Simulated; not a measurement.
**HgAs2H6 (element-swapped structure): how the settings move a single-point run**

Aim: see which settings change the result for HgAs2H6 (element-swapped structure), by how much, and at what cost.

Computed with an electronic-structure code (reference: DFT PBE, plane waves, PAW, scalar-relativistic, no spin polarisation, unless a step's input says otherwise).

## (1) The starting structure

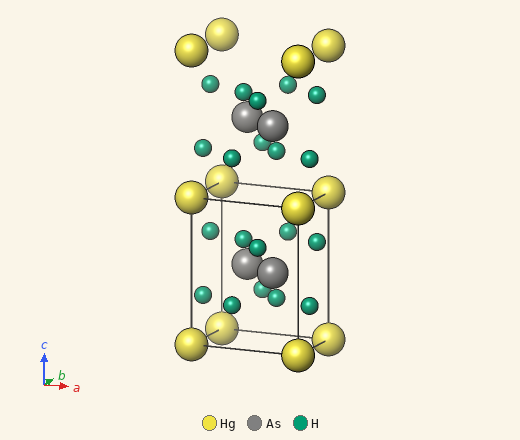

Start, viewed slightly off an axis; mercury yellow, arsenic grey, hydrogen teal. 1×1×2 cells are drawn. Atoms on the faces are drawn again on the opposite ones.

Structure file:

```xyz
9
Lattice="4.7949 0.0000 0.0000 -2.3974 4.1525 0.0000 0.0000 0.0000 4.9285" Properties=species:S:1:pos:R:3 pbc="T T T"
Hg    0.0000    0.0000    0.0000
As   -0.0002    2.7685    2.4642
As    2.3977    1.3840    2.4642
H     1.8221    0.0000    1.4564
H    -0.9110    1.5780    1.4564
H     1.4864    2.5746    1.4564
H    -1.4864    2.5746    3.4721
H     2.9728    0.0000    3.4721
H     0.9110    1.5780    3.4721
```

## (2) The reference run

File input.yaml:

```yaml
crystal:
  lattice:
    - [4.794897, 0.0, 0.0]
    - [-2.397448, 4.152506, 0.0]
    - [0.0, 0.0, 4.928456]
  atoms:
    - { symbol: Hg, position: [0.0, 0.0, 0.0] }
    - { symbol: As, position: [0.3333, 0.6667, 0.5] }
    - { symbol: As, position: [0.6667, 0.3333, 0.5] }
    - { symbol: H, position: [0.38, 0.0, 0.2955] }
    - { symbol: H, position: [0.0, 0.38, 0.2955] }
    - { symbol: H, position: [0.62, 0.62, 0.2955] }
    - { symbol: H, position: [0.0, 0.62, 0.7045] }
    - { symbol: H, position: [0.62, 0.0, 0.7045] }
    - { symbol: H, position: [0.38, 0.38, 0.7045] }
  symmetry: { tolerance: 0.0003 }
kpoints:
  mp_grid: { grid: [4, 4, 4], shift: [0, 0, 0] }
magnetization:
  spin_polarized: false
scf:
  occupations: { method: fermi_dirac }
hamiltonian:
  pseudopotentials: { kind: paw }
  xc: pbe
basis:
  ecutwfc: 420
output:
  forces: true
  stress: true
  eigenvalues: true
```

Launch:

```
$ dft run input.yaml --threads 1 --pin off --max-ram 2560MiB --backend cpu --events-out ev --progress --plain --runs-dir out
```

What it wrote, cut to the lines that bear on the results:

```text
Warning: the atoms were moved onto the symmetric positions of the space group found under crystal.symmetry.tolerance 3.0e-4 (fractional; no operation is sought that the atoms, as they stand in a round, miss by more than twice it, and no atom is moved by as much as it), and the run uses [...]
Warning: RAYON_NUM_THREADS=1 ignored (pool sized by the plan → 1); use --threads N
[...]
Pseudopotentials: kind: paw
Pseudopotential: Hg, paw, valence charge 20, recommended cutoff 420 eV (normal), Hg.paw
Pseudopotential: As, paw, valence charge 15, recommended cutoff 420 eV (normal), As.paw
Pseudopotential: H, paw, valence charge 1, recommended cutoff 420 eV (normal), H.paw
Functional definition: PBE
[...]
Crystal: 9 atoms, lattice volume = 98.130 Å³
Basis set: ecut = 420 eV, 1889 PW (Γ), exchange–correlation on 72×72×72 points (8 copies of the dense FFT grid, shifted against one another)
Bands: 37, of which v1, the nominal top of the filled ones, is band 28 counted from 1 (27 counted from 0)
Symmetry: 12 space group operations
Space group: P-31m (ITA 162), of the structure as read, at distance tolerance 1.4e-3 Å
k-points: 13 of 64
[...]
SCF iter   1: F=—  HF=-23614.961500 eV  |F-HF|=—  |Δ(HF+E_count)|=         —  Δρ=4.57e-3  dr2=3.66e-2  ethr=1.77e-3  ⟨swp⟩=5.6  Hψ=1837  notcnv=0  defer=2
[...]
SCF iter   6: F=-23614.954765 eV  HF=-23614.954765 eV  |F-HF|=1.05e-8  |Δ(HF+E_count)|=   4.56e-8  Δρ=3.93e-6  dr2=1.84e-8  ethr=1.79e-10  ⟨swp⟩=8.9  Hψ=2055  notcnv=0
[...]
SCF converged after 6 iterations
Free energy (F): -23614.954765 eV
[...]
E sigma→0 (E₀):  -23614.931307 eV
Entropy (-TS):   -0.046916 eV (-5.213 meV/atom)
Fermi energy:    8.497088 eV
[...]
--- Forces (eV/Å), atoms counted from 1 ---
  atom   1  Hg    -0.00000000     0.00000000     0.00000000
  atom   2  As     0.00000000    -0.00000000     0.00000000
  atom   3  As     0.00000000     0.00000000    -0.00000000
  atom   4  H     -0.16746291     0.00000001     0.20978111
  atom   5  H      0.08373145    -0.14502714     0.20978111
  atom   6  H      0.08373147     0.14502713     0.20978111
  atom   7  H     -0.08373145     0.14502714    -0.20978111
  atom   8  H      0.16746291    -0.00000001    -0.20978111
[...]
--- Stress (GPa, compression-positive) ---
       17.005926      -0.000000      -0.000000
       -0.000000      17.005926       0.000000
       -0.000000       0.000000       2.460779
  P = ⅓ Tr σ = 12.1575 GPa (121.575 kbar)
--- Band table (eV; the first three rows and the last of 13) ---
[...]
```

Wall time 3 s (1 thread of Arm Neoverse V1, shared host); peak memory 0.37 GiB.

## (3) Changing settings: ecutrho_ratio 12

input.yaml: that of step 2 with these lines changed.

```diff
@@ -27,2 +27,3 @@
   ecutwfc: 420
+  ecutrho_ratio: 12
 output:
```

Launch:

```
$ dft run input.yaml --threads 1 --pin off --max-ram 2560MiB --backend cpu --events-out ev --progress --plain --runs-dir out
```

What it wrote, cut to the lines that bear on the results:

```text
Warning: the atoms were moved onto the symmetric positions of the space group found under crystal.symmetry.tolerance 3.0e-4 (fractional; no operation is sought that the atoms, as they stand in a round, miss by more than twice it, and no atom is moved by as much as it), and the run uses [...]
Warning: RAYON_NUM_THREADS=1 ignored (pool sized by the plan → 1); use --threads N
[...]
[... 5 set-up lines as earlier in the session ...]
[...]
Crystal: 9 atoms, lattice volume = 98.130 Å³
Basis set: ecut = 420 eV, 1889 PW (Γ), exchange–correlation on 120×120×120 points (8 copies of the dense FFT grid, shifted against one another)
Bands: 37, of which v1, the nominal top of the filled ones, is band 28 counted from 1 (27 counted from 0)
[... 1 set-up line as earlier in the session ...]
[...]
SCF iter   6: F=-23614.954742 eV  HF=-23614.954742 eV  |F-HF|=1.42e-8  |Δ(HF+E_count)|=   5.81e-9  Δρ=4.55e-6  dr2=2.28e-8  ethr=1.79e-10  ⟨swp⟩=8.8  Hψ=1996  notcnv=0
[...]
SCF converged after 6 iterations
Free energy (F): -23614.954742 eV
[...]
E sigma→0 (E₀):  -23614.931284 eV
Entropy (-TS):   -0.046916 eV (-5.213 meV/atom)
Fermi energy:    8.497088 eV
[...]
--- Forces (eV/Å), atoms counted from 1 ---
  atom   1  Hg     0.00000000    -0.00000000     0.00000000
  atom   2  As    -0.00000000    -0.00000000     0.00000000
  atom   3  As     0.00000000     0.00000000    -0.00000000
  atom   4  H     -0.16746357     0.00000001     0.20977835
  atom   5  H      0.08373178    -0.14502771     0.20977835
  atom   6  H      0.08373180     0.14502770     0.20977835
  atom   7  H     -0.08373178     0.14502771    -0.20977835
  atom   8  H      0.16746357    -0.00000001    -0.20977835
[...]
--- Stress (GPa, compression-positive) ---
       17.005911      -0.000000      -0.000000
       -0.000000      17.005911       0.000000
       -0.000000       0.000000       2.460767
  P = ⅓ Tr σ = 12.1575 GPa (121.575 kbar)
--- Band table (eV; the first three rows and the last of 13) ---
[...]
```

Run time: 3.8 s. Hardware: 1 thread of Arm Neoverse V1, shared host; peak memory 0.54 GiB.

Changing the numerical grids hardly moves the energy: 0.0 meV/atom.

## (4) Changed: starting moments, spin_polarized true, xc pbesol

File input.yaml:

```yaml
crystal:
  lattice:
    - [4.794897, 0.0, 0.0]
    - [-2.397448, 4.152506, 0.0]
    - [0.0, 0.0, 4.928456]
  atoms:
    - { symbol: Hg, position: [0.0, 0.0, 0.0], spin: 0.2 }
    - { symbol: As, position: [0.3333, 0.6667, 0.5], spin: 0.2 }
    - { symbol: As, position: [0.6667, 0.3333, 0.5], spin: 0.2 }
    - { symbol: H, position: [0.38, 0.0, 0.2955], spin: 0.2 }
    - { symbol: H, position: [0.0, 0.38, 0.2955], spin: 0.2 }
    - { symbol: H, position: [0.62, 0.62, 0.2955], spin: 0.2 }
    - { symbol: H, position: [0.0, 0.62, 0.7045], spin: 0.2 }
    - { symbol: H, position: [0.62, 0.0, 0.7045], spin: 0.2 }
    - { symbol: H, position: [0.38, 0.38, 0.7045], spin: 0.2 }
  symmetry: { tolerance: 0.0003 }
kpoints:
  mp_grid: { grid: [4, 4, 4], shift: [0, 0, 0] }
magnetization:
  spin_polarized: true
scf:
  occupations: { method: fermi_dirac }
hamiltonian:
  pseudopotentials: { kind: paw }
  xc: pbesol
basis:
  ecutwfc: 420
output:
  forces: true
  stress: true
  eigenvalues: true
```

Launch:

```
$ dft run input.yaml --threads 1 --pin off --max-ram 2560MiB --backend cpu --events-out ev --progress --plain --runs-dir out
```

What it wrote, cut to the lines that bear on the results:

```text
Warning: the atoms were moved onto the symmetric positions of the space group found under crystal.symmetry.tolerance 3.0e-4 (fractional; no operation is sought that the atoms, as they stand in a round, miss by more than twice it, and no atom is moved by as much as it), and the run uses [...]
Warning: RAYON_NUM_THREADS=1 ignored (pool sized by the plan → 1); use --threads N
[...]
[... 4 set-up lines as earlier in the session ...]
Functional definition: PBEsol
[...]
Crystal: 9 atoms, lattice volume = 98.130 Å³
Basis set: ecut = 420 eV, 1889 PW (Γ), exchange–correlation on 72×72×72 points (8 copies of the dense FFT grid, shifted against one another)
Bands: 38, of which v1, the nominal top of the filled ones, is band 28 counted from 1 (27 counted from 0)
[... 2 set-up lines as earlier in the session ...]
[...]
WARN: the starting moments were not kept: the SCF closed with an absolute magnetisation of 3.8e-6 μB, where they sum to 1.8 μB in size (9 sites). That is at most 0.1 of that sum. Measured as dr2_m measures the in/out step, that magnetisation stands 9.3e-13 eV from none, at or under the [...]
SCF converged after 16 iterations
Magnetization: -0.0000 μB (28.0000 up, 28.0000 down)
Absolute magnetization: 0.0000 μB (∫|ρ↑−ρ↓|, with the PAW one-centre terms)
Spin contamination: 0.0000 ħ² per cell (⟨S²⟩ above its minimum at these occupations)
[...]
Free energy (F): -23382.504642 eV
[...]
E sigma→0 (E₀):  -23382.481643 eV
Entropy (-TS):   -0.045998 eV (-5.111 meV/atom)
Fermi energy:    8.369235 eV
[...]
--- Forces (eV/Å), atoms counted from 1 ---
  atom   1  Hg     0.00000000     0.00000000     0.00000000
  atom   2  As    -0.00000000    -0.00000000     0.00000000
  atom   3  As     0.00000000     0.00000000    -0.00000000
  atom   4  H     -0.21327645     0.00000001     0.15871216
  atom   5  H      0.10663822    -0.18470283     0.15871216
  atom   6  H      0.10663824     0.18470282     0.15871216
  atom   7  H     -0.10663822     0.18470283    -0.15871216
  atom   8  H      0.21327645    -0.00000001    -0.15871216
[...]
--- Stress (GPa, compression-positive) ---
       13.725932      -0.000000      -0.000000
       -0.000000      13.725932       0.000000
       -0.000000       0.000000      -0.074088
  P = ⅓ Tr σ = 9.1259 GPa (91.259 kbar)
--- Band table (eV; the first three rows and the last of 26) ---
[...]
```

It took 10 s on 1 thread of Arm Neoverse V1, shared host; peak memory 0.4 GiB.

After a change of functional the difference of the totals has no physical meaning; the pressure goes from 12.2 to 9.1 GPa. The spin polarisation changed too. Cost: 16 SCF cycles against 6, 10 s against 3 s.

## (5) Variant: mp_grid.grid [6, 6, 6], eigensolver.kind davidson, xc pbesol

input.yaml: that of step 2 with these lines changed.

```diff
@@ -17,3 +17,3 @@
 kpoints:
-  mp_grid: { grid: [4, 4, 4], shift: [0, 0, 0] }
+  mp_grid: { grid: [6, 6, 6], shift: [0, 0, 0] }
 magnetization:
@@ -22,5 +22,6 @@
   occupations: { method: fermi_dirac }
+  eigensolver: { kind: davidson }
 hamiltonian:
   pseudopotentials: { kind: paw }
-  xc: pbe
+  xc: pbesol
 basis:
@@ -31 +32,5 @@
   eigenvalues: true
+  write_density: true
+  write_potential: true
+  elf: true
+  volumetric_format: npy
```

Launch:

```
$ dft run input.yaml --threads 1 --pin off --max-ram 2560MiB --backend cpu --events-out ev --progress --plain --runs-dir out
```

What it wrote, cut to the lines that bear on the results:

```text
Warning: the atoms were moved onto the symmetric positions of the space group found under crystal.symmetry.tolerance 3.0e-4 (fractional; no operation is sought that the atoms, as they stand in a round, miss by more than twice it, and no atom is moved by as much as it), and the run uses [...]
Warning: RAYON_NUM_THREADS=1 ignored (pool sized by the plan → 1); use --threads N
[...]
[... 5 set-up lines as earlier in the session ...]
[...]
Crystal: 9 atoms, lattice volume = 98.130 Å³
Basis set: ecut = 420 eV, 1889 PW (Γ), exchange–correlation on 72×72×72 points (8 copies of the dense FFT grid, shifted against one another)
Bands: 37, of which v1, the nominal top of the filled ones, is band 28 counted from 1 (27 counted from 0)
[... 1 set-up line as earlier in the session ...]
[...]
SCF iter   6: F=-23382.479397 eV  HF=-23382.479397 eV  |F-HF|=6.70e-8  |Δ(HF+E_count)|=   4.20e-7  Δρ=4.38e-6  dr2=2.18e-8  ethr=6.13e-10  ⟨swp⟩=4.0  Hψ=3148  notcnv=0
[...]
SCF converged after 6 iterations
Free energy (F): -23382.479397 eV
[...]
E sigma→0 (E₀):  -23382.453800 eV
Entropy (-TS):   -0.051195 eV (-5.688 meV/atom)
Fermi energy:    8.426060 eV
[...]
--- Forces (eV/Å), atoms counted from 1 ---
  atom   1  Hg     0.00000000     0.00000000     0.00000000
  atom   2  As     0.00000000    -0.00000000     0.00000000
  atom   3  As     0.00000000     0.00000000     0.00000000
  atom   4  H     -0.24341806     0.00000001     0.16008036
  atom   5  H      0.12170902    -0.21080623     0.16008036
  atom   6  H      0.12170904     0.21080622     0.16008036
  atom   7  H     -0.12170902     0.21080623    -0.16008036
  atom   8  H      0.24341806    -0.00000001    -0.16008036
[...]
--- Stress (GPa, compression-positive) ---
       13.925059      -0.000000      -0.000000
       -0.000000      13.925059       0.000000
       -0.000000       0.000000      -0.565766
  P = ⅓ Tr σ = 9.0948 GPa (90.948 kbar)
--- Band table (eV; the first three rows and the last of 34) ---
[...]
```

It took 12 s on 1 thread of Arm Neoverse V1, shared host; peak memory 0.39 GiB.

A change of functional puts the total energy on another scale; the pressure goes from 12.2 to 9.1 GPa and the largest force goes from 0.27 to 0.29 eV/Å. The k-point mesh changed too.

## (6) Changed: ecutwfc 600 eV

input.yaml: that of step 2 with these lines changed.

```diff
@@ -26,3 +26,3 @@
 basis:
-  ecutwfc: 420
+  ecutwfc: "600 eV"
 output:
```

Launch:

```
$ dft run input.yaml --threads 1 --pin off --max-ram 2560MiB --backend cpu --events-out ev --progress --plain --runs-dir out
```

What it wrote, cut to the lines that bear on the results:

```text
Warning: the atoms were moved onto the symmetric positions of the space group found under crystal.symmetry.tolerance 3.0e-4 (fractional; no operation is sought that the atoms, as they stand in a round, miss by more than twice it, and no atom is moved by as much as it), and the run uses [...]
Warning: RAYON_NUM_THREADS=1 ignored (pool sized by the plan → 1); use --threads N
[...]
[... 5 set-up lines as earlier in the session ...]
[...]
Crystal: 9 atoms, lattice volume = 98.130 Å³
Basis set: ecut = 600 eV, 3295 PW (Γ), exchange–correlation on 80×80×80 points (8 copies of the dense FFT grid, shifted against one another)
Bands: 37, of which v1, the nominal top of the filled ones, is band 28 counted from 1 (27 counted from 0)
[... 1 set-up line as earlier in the session ...]
[...]
SCF iter   6: F=-23614.970021 eV  HF=-23614.970021 eV  |F-HF|=2.31e-9  |Δ(HF+E_count)|=   7.92e-8  Δρ=4.12e-6  dr2=1.95e-8  ethr=1.79e-10  ⟨swp⟩=8.7  Hψ=1947  notcnv=0
[...]
SCF converged after 6 iterations
Free energy (F): -23614.970021 eV
[...]
E sigma→0 (E₀):  -23614.946560 eV
Entropy (-TS):   -0.046922 eV (-5.214 meV/atom)
Fermi energy:    8.496318 eV
[...]
--- Forces (eV/Å), atoms counted from 1 ---
  atom   1  Hg     0.00000000     0.00000000     0.00000000
  atom   2  As    -0.00000000     0.00000000     0.00000000
  atom   3  As     0.00000000     0.00000000    -0.00000000
  atom   4  H     -0.16689040     0.00000001     0.21068385
  atom   5  H      0.08344519    -0.14453133     0.21068385
  atom   6  H      0.08344521     0.14453132     0.21068385
  atom   7  H     -0.08344519     0.14453133    -0.21068385
  atom   8  H      0.16689040    -0.00000001    -0.21068385
[...]
--- Stress (GPa, compression-positive) ---
       16.994424      -0.000000      -0.000000
       -0.000000      16.994424       0.000000
       -0.000000       0.000000       2.450465
  P = ⅓ Tr σ = 12.1464 GPa (121.464 kbar)
--- Band table (eV; the first three rows and the last of 13) ---
[...]
```

Run time: 5.7 s. Hardware: 1 thread of Arm Neoverse V1, shared host; peak memory 0.4 GiB.

Changing the cutoff moves the energy by -1.7 meV/atom. More plane waves (600 against 420 eV) lower the energy, so the reference carries about that much basis error. Cost: 5.7 s against 3 s.

## (7) All runs together

| run | ending | energy change | pressure (GPa) | gap (eV) | force (eV/Å) | cycles | time |
| --- | --- | --- | --- | --- | --- | --- | --- |
| reference | converged | 0 | 12.2 | 0.01 | 0.27 | 6 | 3 s |
| 1: ecutrho_ratio 12 | converged | 0.0 meV/atom | 12.2 | 0.01 | 0.27 | 6 | 3.8 s |
| 2: starting moments, spin_polarized true, xc pbesol | converged | not comparable | 9.1 | 0.00 | 0.27 | 16 | 10 s |
| 3: mp_grid.grid [6, 6, 6], eigensolver.kind davidson, xc pbesol | converged | not comparable | 9.1 | 0.00 | 0.29 | 6 | 12 s |
| 4: ecutwfc 600 eV | converged | -1.7 meV/atom | 12.1 | 0.01 | 0.27 | 6 | 5.7 s |

Times don't compare one to one where runs were asked for different outputs or read a saved state (see the inputs); cycles may leave out searches for a lower state.

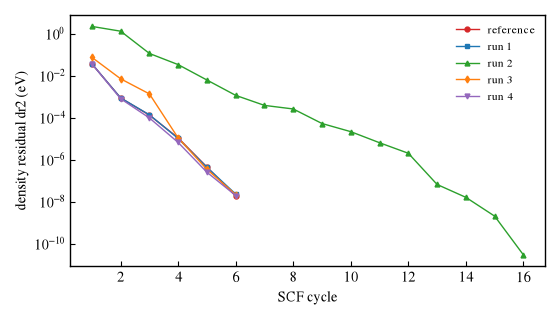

Residual by cycle in the longest SCF loop of each run; runs are numbered as in the table.

**Reading.** Of the converged runs whose energies compare with the reference's, «ecutwfc 600 eV» moves the energy most (-1.7 meV/atom) and «ecutrho_ratio 12» least (0.0 meV/atom). The pressure spans 9.1 to 12.2 GPa over the reference and the converged variants. The structure is not at rest: the sound run finds 12 GPa, so these are no properties of the relaxed crystal. 

The reference has limits of its own: its mesh is coarse for a cell with so small a gap or none; the structure is made up and not relaxed.
